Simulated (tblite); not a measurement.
# Frequency calculation of C7H7BF2S

- system: C7H7BF2S
- method: GFN2-xTB harmonic vibrations, gas phase (tblite 0.8.0)

It belongs to a series of runs on one base structure; here: H on C replaced by SCH3.

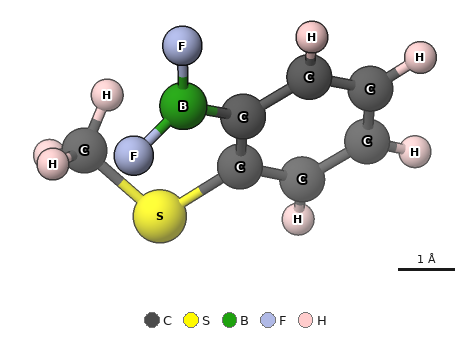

The input geometry (ball-and-stick view, seen at a tilt). Bond lengths as drawn: B–C 1.55 Å, B–F 1.32 Å, C–C 1.38 to 1.40 Å, C–H 1.08 to 1.09 Å and C–S 1.77 to 1.82 Å.

Input file
```
{"job": {"kind": "ir", "xc": "GFN2-xTB", "basis": "xTB"}, "charge": 0, "multiplicity": 1}
C      2.822423     0.005162    -0.178121
S      1.657013    -0.841775    -1.293517
C      0.072710    -0.575234    -0.554315
C     -0.793745    -1.664223    -0.600437
C     -2.036484    -1.601335    -0.005563
C     -2.420687    -0.450335     0.668842
C     -1.575058     0.638214     0.693821
C     -0.322916     0.624956     0.057611
B      0.422921     1.984373    -0.012150
F      0.166536     2.950353     0.856544
F      1.263625     2.355480    -0.960759
H      2.330787     0.195466     0.770469
H      3.659619    -0.672412    -0.039976
H      3.164311     0.932364    -0.625520
H     -0.465258    -2.562314    -1.100711
H     -2.695690    -2.455403    -0.045789
H     -3.378664    -0.402134     1.163365
H     -1.880204     1.545115     1.194549
```

The first line tells a small driver script what to run in tblite; the rest is the geometry in Å.

Run as:
```bash
OMP_NUM_THREADS=1 python <driver script> task.json out
```

What the program printed
```
mode    cm-1     km/mol
  1      37.6      2.36
  2      69.0      4.92
  3      95.4      1.37
  4     120.9      0.17
  5     144.0      0.46
  6     191.4      1.24
  7     217.2      0.08
  8     260.0      1.15
  9     307.0      3.10
 10     376.6      8.59
 11     391.1      9.54
 12     448.8      7.76
 13     471.7      3.79
 14     536.7     16.24
 15     556.1     69.73
 16     648.1      2.72
 17     680.9     17.84
 18     724.8      8.49
 19     737.1      4.07
 20     772.3     15.16
 21     884.5      0.52
 22     919.9      0.28
 23     928.5      0.21
 24     941.8      1.11
 25     955.2     19.61
 26     999.5     28.03
 27    1091.1     10.47
 28    1113.4     35.40
 29    1149.2      7.35
 30    1178.1      0.72
 31    1244.1    339.04
 32    1246.7     23.54
 33    1276.0    350.82
 34    1316.7      5.42
 35    1320.8     91.96
 36    1394.2     66.60
 37    1432.9      5.04
 38    1441.2     50.65
 39    1461.5      3.88
 40    1547.7     35.21
 41    1580.5     47.92
 42    3038.2      2.47
 43    3049.1      2.89
 44    3053.9      3.61
 45    3083.6      1.20
 46    3087.4     16.93
 47    3097.1     40.45
 48    3101.9     21.91
```

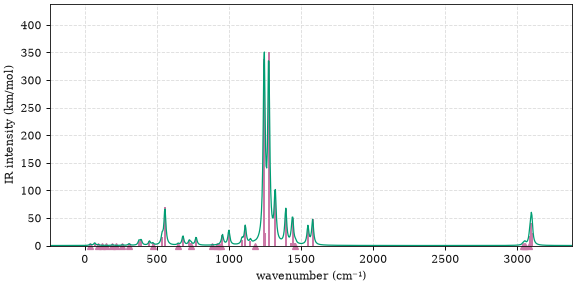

Harmonic infrared spectrum, unscaled: sticks (degenerate modes added up, dark ones marked on the axis) with a Lorentzian envelope of 16 cm⁻¹ full width, scaled to the tallest stick. 48 modes from 38 to 3102 cm⁻¹, none imaginary. The strongest line is at 1276 cm⁻¹ (351 km/mol).

Key numbers

```tsv
quantity	value
outcome	converged
total energy	−886.5191 eV
zero-point energy	78.2280 kcal/mol
hardware	1 CPU thread, shared host
wall time	1.4 s
peak memory	0.18 GiB
```

Hardware used: one thread of Arm Neoverse N1. The machine was shared with other jobs.
